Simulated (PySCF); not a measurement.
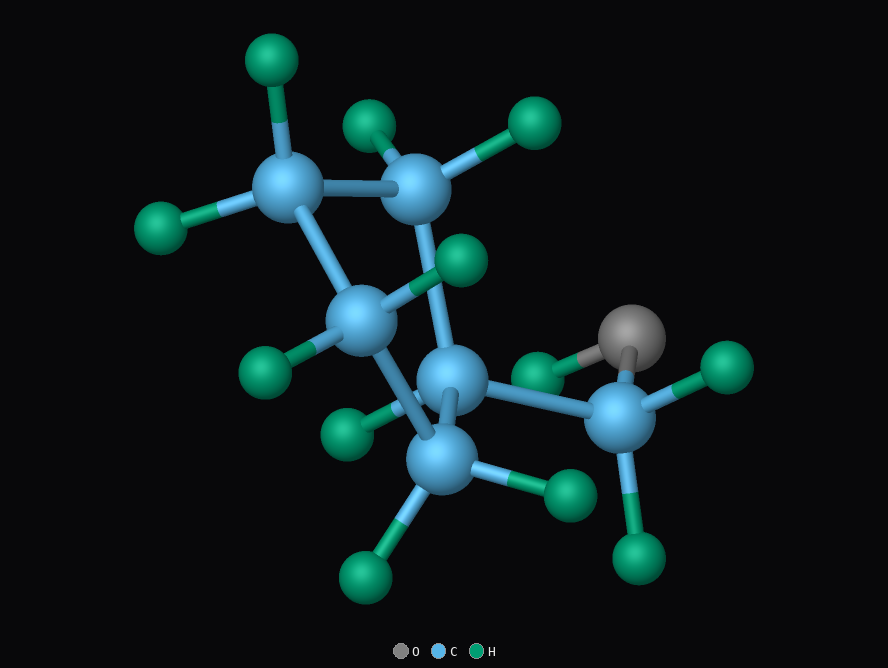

The picture comes from a calculation with PySCF.

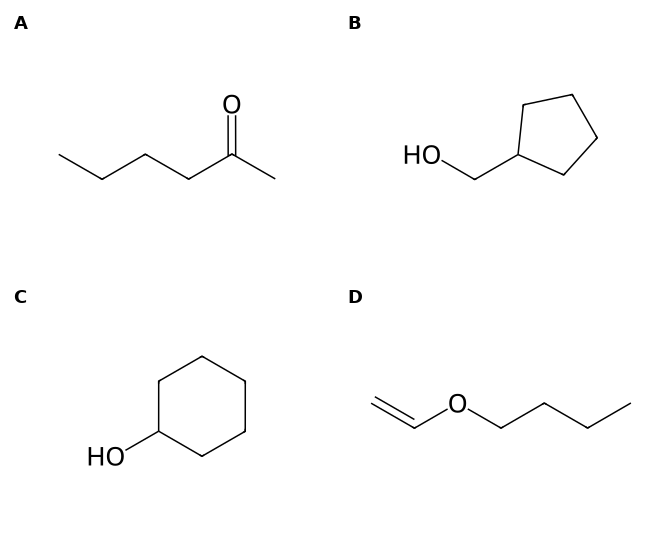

Question: The first picture shows one of the molecules drawn in the second. Which?

Answer: B, `OCC1CCCC1`.

Time and hardware: 4 timed runs behind this (inputs of 19 atoms) took 42 to 60 s of wall time each, on one thread (processor not recorded).
